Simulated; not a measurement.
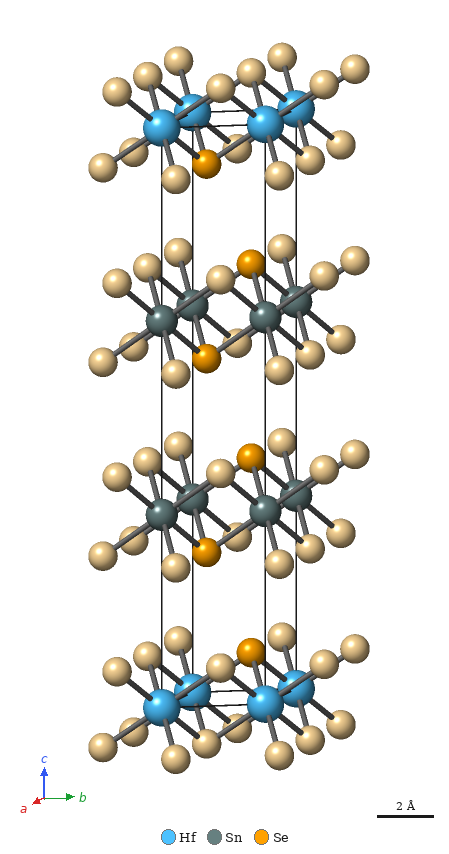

An orthographic ball-and-stick view of the structure, slightly off an axis. The wireframe shows the conventional unit cell. Outside the box, the atoms bonded to those within are drawn, in fainter colours.

HfSn₂Se₆, space group P-3m1 (No. 164), a = 3.838 Å, b = 3.838 Å, c = 21.152 Å, α = 90.00°, β = 90.00°, γ = 120.00°. Provenance: a structure type filled with these elements by a generator (whether the compound takes this form wasn't checked). Earlier steps of the study may have refined or changed the cell and positions. It went into a calculation with the program.

This one geometry was computed with an electronic-structure code (DFT, plane waves, PAW) at three levels of theory: PBE, r2SCAN and LDA.

Q: Which level gives the highest pressure at this volume, and what does that say about its equilibrium volume?

A: Highest: PBE (0.0 GPa), which points to the largest equilibrium volume. Lowest, with the smallest volume: LDA (-3.9 GPa). Levels within 0.5 GPa of each other can't be told apart.

Q: How does the band gap change with the level of theory?

A: LDA: a gap of 0.29 eV, indirect; PBE: a gap of 0.45 eV, indirect; r2SCAN: a gap of 0.74 eV, indirect.

Q: Collect the results in a table.

A:
| level | cutoff (eV) | k-mesh of the run's cell | gap (eV) | pressure (GPa) |
| --- | --- | --- | --- | --- |
| PBE | 420 | 12×12×2 | 0.45 | 0.0 |
| r2SCAN | 500 | 12×12×2 | 0.74 | -1.6 |
| LDA | 420 | 12×12×2 | 0.29 | -3.9 |

Gaps are taken on the k-mesh, the band path or extra points of each run.

Wall times with 9 atoms in the input: LDA single point, 5.1 min; PBE single point, 5.5 min; r2SCAN single point, 7.6 min. They ran on one thread of Intel Xeon at 2.7 GHz. Launch command: `dft run input.yaml --threads 1 --pin off --max-ram 2560MiB --backend cpu --events-out ev --progress --plain --runs-dir out`. This isn't a like-for-like benchmark. The hosts were shared, and the program was a development build.
